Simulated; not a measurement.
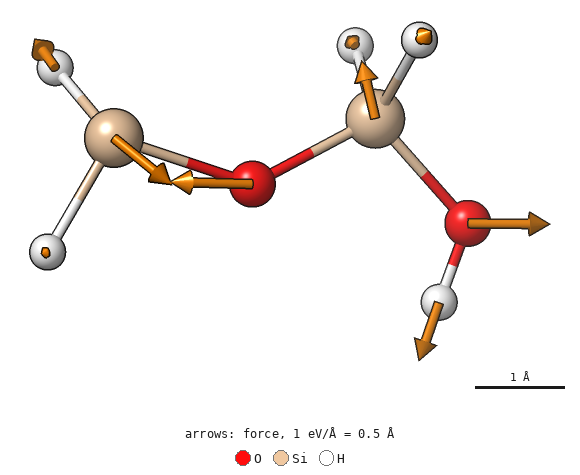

Starting geometry of Si2H5O2 (multiplicity 2) (coarse preliminary run) with the computed forces as orange arrows. Style: ball-and-stick. Shown from a free direction.

The start comes from a force field.

Level of theory: UKS PBE-D4/def2-SVP.

The input:
```yaml
crystal:
  periodic: [false, false, false]
  atoms:
    - {symbol: O, position_ang: [-1.788000, 1.143000, 0.912800]}
    - {symbol: Si, position_ang: [-0.378000, 1.067200, 0.137100]}
    - {symbol: O, position_ang: [-0.105400, -0.522400, -0.181500]}
    - {symbol: Si, position_ang: [1.145400, -1.436200, -0.934000]}
    - {symbol: H, position_ang: [-2.177600, 0.335900, 1.211400]}
    - {symbol: H, position_ang: [0.679400, 1.641600, 1.012000]}
    - {symbol: H, position_ang: [-0.395000, 1.821900, -1.132600]}
    - {symbol: H, position_ang: [2.416700, -1.239400, -0.263000]}
    - {symbol: H, position_ang: [0.691100, -2.857800, -0.779300]}
basis:
  gaussian: {orbitals: def2-SVP}
magnetization: {spin_polarized: true, initial_magnetization: 1}
hamiltonian: {xc: pbe, dispersion: d4}
relax: {f_tol: 0.03, max_steps: 200}
```

Command:
```bash
dft run in.yaml --threads 2 --pin off --events-out ev --progress --plain --max-ram 32768MiB --backend cpu
```

What follows when this structure is relaxed?

Answer. It isn't relaxed: the largest force vector, on O3, is 1.96 eV/Å. The final displacements have little in common with the starting forces (cosine between the two patterns −0.04). The energy falls by 5.33 kcal/mol in 8 accepted moves (9 points after the start). Largest force component: 1.8 eV/Å at the start, 0.028 eV/Å at the end. The line search rejected the trial step at point 8 of the run, counted from 0. The atom that moves furthest after the best rigid fit is O1 (0.39 Å). Largest moves by element: O 0.39 Å, H 0.39 Å, Si 0.11 Å. Near-neighbour distances that change, for instance: Si4–H8 1.451 → 1.515 Å, O1–Si2 1.611 → 1.669 Å, O3–Si4 1.722 → 1.673 Å, O1–H5 0.945 → 0.973 Å. Bond angles that change, for instance: Si2–O3–Si4 135.9° → 151.7°, O1–Si2–H7 112.3° → 105.4°, O3–Si2–H6 111.7° → 106.9°. Among other motions, groups turn about O1–Si2 by about 60°, Si2–O3 by about 30°.
